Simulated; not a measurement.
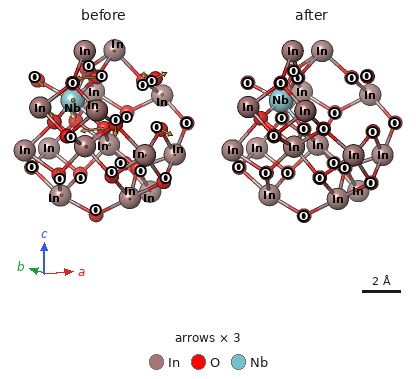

The structure of a defect cell of composition In30O48Nb (cell charge +1) before (left) and after (right) a relaxation, at one scale. The orange arrows give the displacements, magnified 3 times.

A ball-and-stick model of the atoms within 5.0 Å of the atom that moves most (axes of the cell of the calculation (origin shifted)), seen slightly off an axis.

All numbers below come from DFT, PBEsol, PAW, plane waves. Settings: plane-wave cutoff 420 eV; k-point mesh 1 × 1 × 1; mesh shifted by (0.25, 0.25, 0.25); no spin polarisation; atoms relaxed in a fixed cell; force threshold 0.03 eV/Å; at most 80 steps.

Question: Summarise the run.

Answer: The energy falls by 4.037 eV per cell of the calculation in 6 geometry steps. Largest force component: 3.3 eV/Å at the start, 0.02 eV/Å at the end. The largest move is that of an O atom, 0.44 Å roughly along [−3 2 −1]. Largest moves by element: O 0.44 Å, Nb 0.09 Å, In 0.07 Å. The cell stays as it was. Among the contacts that change: Nb–O 2.243 → 1.863 Å, Nb–O 2.279 → 1.976 Å, In–O 2.174 → 2.468 Å, Nb–O 2.166 → 1.964 Å. Among the angles between lasting bonds that change: O–Nb–O 78.4° → 96.1°, In–O–Nb 126.3° → 143.5°, O–In–O 78.9° → 94.3°.

Limits of the set-up: the cell is charged, on a uniform background, and energies carry no finite-size correction.

Time and hardware: the PBEsol relaxation behind this (79 atoms in its input) needed 14 s (wall time) on one NVIDIA H100 GPU, with 4 threads of AMD EPYC 7R13. The command was `dft run in.yaml --threads 4 --pin off --max-ram 42750MiB --runs-dir r --events-out ev --progress --plain --backend cuda --devices 0, --max-vram 37GiB`. The host was shared, and the program was a development build.
